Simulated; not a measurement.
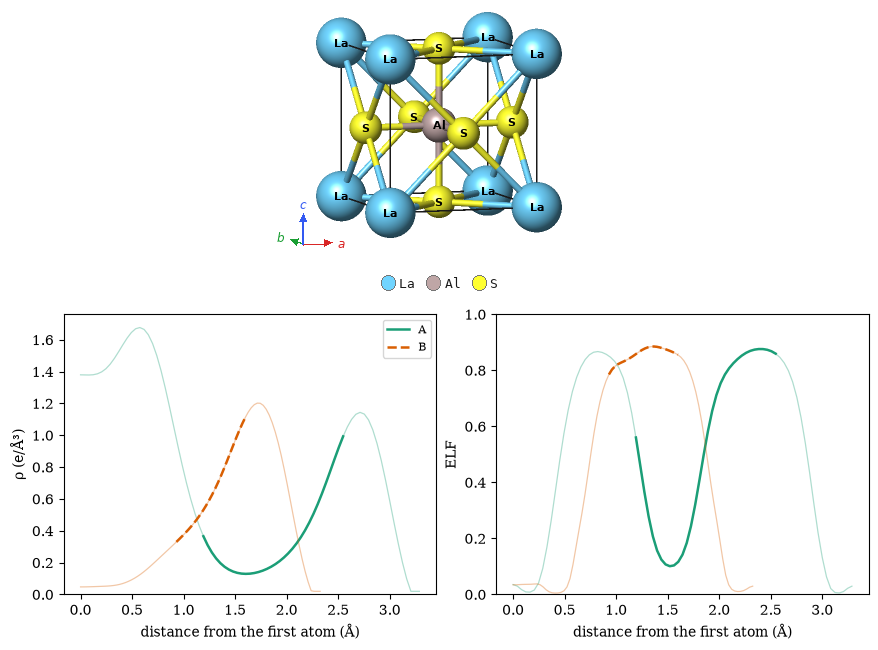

Figure 1: LaAlS3. Valence pseudo-density and ELF along straight lines between neighbouring atoms. Thin, pale parts lie inside the atomic spheres. The structure is drawn too.

Space group Pm-3m; a cell that goes back to a database of computed crystals (as listed there, or changed since), not necessarily the ambient phase; started from the KZnF3-221 prototype, which need not be the ambient phase.

Computed with DFT, r2SCAN+rVV10, plane waves, PAW.

Core electrons are frozen (PAW), and the valence fields are smoothed inside the atomic spheres.

> Which curve belongs to which contact (Al–S and La–S)? The first atom named is at distance zero.

Curve A: La–S (3.29 Å): ρ at the midpoint is about 0.13 e/Å³; the ELF peaks at about 0.90 in the valence shell of S, 0.9 Å from its nucleus, and drops to about 0.10 between the two atoms (a closed-shell, largely ionic contact). Curve B: Al–S (2.32 Å): ρ at the midpoint is about 0.5 e/Å³; the ELF peaks at about 0.90 in the valence shell of S, 1.0 Å from its nucleus, and is about 0.85 at the midpoint.

Cost: the r2SCAN+rVV10 single point behind this (5 atoms in its input) took 40 s of wall time on 2 threads of Intel Xeon at 2.5 GHz (Skylake/Cascade Lake), with a peak memory of 0.72 GiB. The host was shared with other jobs. The program was a development build.
